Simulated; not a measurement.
## Run report: GeH₃O₂F, single-point calculation

The run: single-point calculation of GeH₃O₂F, SMILES [OH][GeH]([OH])[F]. Method and program: HF/def2-SVP, RHF.

The geometry was optimised with B3LYP/def2-SVP.

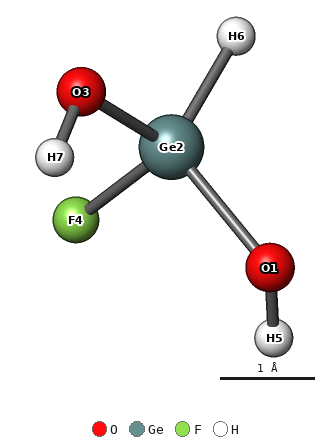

*The structure (ball-and-stick view, seen at a tilt; atoms are numbered from 1 in the order of the input). Sticks mark near contacts.*

Bond lengths as drawn: F–Ge 1.75 Å, Ge–H 1.52 Å, Ge–O 1.76 to 1.77 Å and H–O 0.97 Å.

**The input**
```yaml
crystal:
  periodic: [false, false, false]
  atoms:
    - {symbol: O, position_ang: [-0.359772, 1.149288, -0.864024]}
    - {symbol: Ge, position_ang: [-0.108795, -0.025161, 0.434663]}
    - {symbol: O, position_ang: [1.528891, -0.652609, 0.313496]}
    - {symbol: F, position_ang: [-1.266114, -1.291941, 0.109100]}
    - {symbol: H, position_ang: [-1.221881, 1.050884, -1.292146]}
    - {symbol: H, position_ang: [-0.326683, 0.485226, 1.854642]}
    - {symbol: H, position_ang: [1.815654, -0.783787, -0.601331]}
basis:
  gaussian: {orbitals: def2-SVP}
hamiltonian: {xc: hf}
```

Machine: 1 thread of Arm Neoverse V2, 24 GiB of memory available, shared host.

Command:
```bash
dft run job.yaml --threads 1 --pin off --max-ram 3480MiB --events-out events.jsonl --progress --plain --runs-dir runs
```

**The program's output**
```
Functional definition: HF
  name "HF"
  exchange = exact_x
  correlation = 0
852 factors; integrals over basis functions are off by at most 1.3e-3 eV
mean field evaluation 1: about -63286.6041 eV, gradient 4.9e1 eV
mean field evaluation 2: about -63286.6419 eV, gradient 4.9e1 eV
mean field evaluation 4: about -63290.9718 eV, gradient 2.6e0 eV
mean field evaluation 8: about -63290.9986 eV, gradient 2.4e-1 eV
mean field -63290.99882694 eV, -2325.9013067102 hartree, gradient 2.4e-5 eV, S^2 0.000000; 0 other end points of the search recorded, 0 dependent functions left out
reference -63290.99882694 eV, -2325.9013067102 hartree; 30, 30 occupied and 59, 59 virtual orbitals, 852 factors
Total energy: -63290.99882694 eV, -2325.9013067102 hartree
```

**Summary**

| quantity | value |
| --- | --- |
| outcome | converged |
| total energy | −2325.901307 hartree |
| basis functions | 89 |
| SCF solution under orbital rotations | stable |
| wall time | 0.84 s |
| peak memory | 0.14 GiB |
